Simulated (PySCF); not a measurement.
## Electronic structure of C8H13NSi (SMILES C[Si](C)(C)c1cccnc1) in real space

The calculation's input:

```
{"job": {"xc": "B97-2", "basis": "pcSseg-1", "solvent": "chloroform", "kind": "nmr", "pop": true}, "charge": 0, "multiplicity": 1}
C     -2.264203     0.375399     0.857523
Si    -1.050534     0.047804    -0.577579
C     -1.187865     1.428477    -1.887165
C     -1.433453    -1.640428    -1.375793
C      0.718098     0.048417     0.115096
C      1.571833    -1.047454     0.028894
C      2.850029    -0.973411     0.557284
C      3.240457     0.209701     1.163558
N      2.449243     1.265194     1.258419
C      1.234722     1.177334     0.749659
H     -2.182577    -0.384055     1.629602
H     -2.073086     1.336599     1.324688
H     -3.292148     0.379396     0.507912
H     -2.183595     1.460986    -2.319014
H     -0.481882     1.279033    -2.698916
H     -0.985766     2.403782    -1.455056
H     -2.441921    -1.654760    -1.777201
H     -1.358899    -2.450079    -0.655990
H     -0.754989    -1.858984    -2.195002
H      1.237542    -1.956516    -0.450323
H      3.527253    -1.812525     0.500568
H      4.227428     0.324096     1.593578
H      0.629558     2.068978     0.854456
```

Command:

```sh
OMP_NUM_THREADS=1 python ens_run.py task.json out
```

Geometry: GFN2-xTB.

All numbers below come from PySCF 2.14.0, B97-2/pcSseg-1, SCF density, in a chloroform solvent model, non-relativistic.

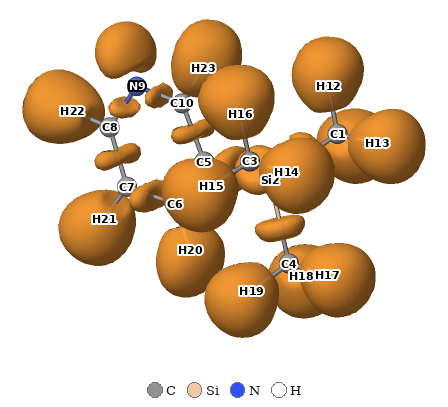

Figure 1. Isosurface of the electron localisation function at 0.85 (orange), seen at an oblique angle. Core shells and regions of very low density are left out.

Describe the localisation domains.

The surface consists of four regions between bonded C–C atoms (shared pairs), two regions between bonded C–N atoms (shared pairs), four regions between bonded C–Si atoms (shared pairs), 13 regions around hydrogen nuclei and one lobe on N, pointing away from the bonds (lone pairs). Profiles from the grid: C–N (1.32 Å): the ELF peaks at about 0.90 between the atoms (localised, covalent bonding). C–C (1.39 Å): the ELF peaks at about 0.95 between the atoms (localised, covalent bonding).

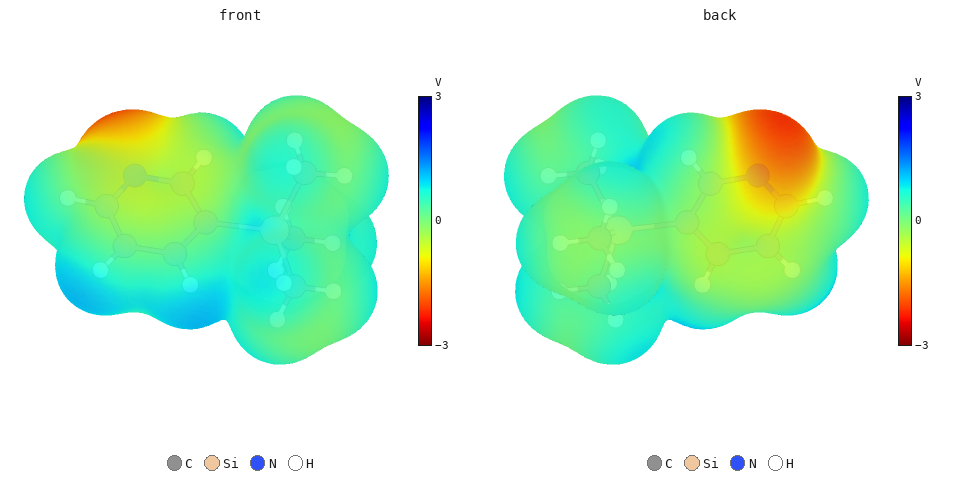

Figure 2. The molecular electrostatic potential painted on the density surface at 0.002 e/bohr³, seen from the front and from behind; the colour scale runs from red (negative) to blue (positive).

Where is the surface potential most negative and most positive?

The most negative region (about −2.2 V) lies over N9, the most positive (about +1.1 V) over H20 and H21. N9 is a likely acceptor of a hydrogen bond.

Time and hardware: the B97-2/pcSseg-1 NMR shielding run behind this (23 atoms in its input) took 62 s of wall time on one thread of Arm Neoverse V2, with a peak memory of 1.3 GiB. The host was shared, so the time is rough.
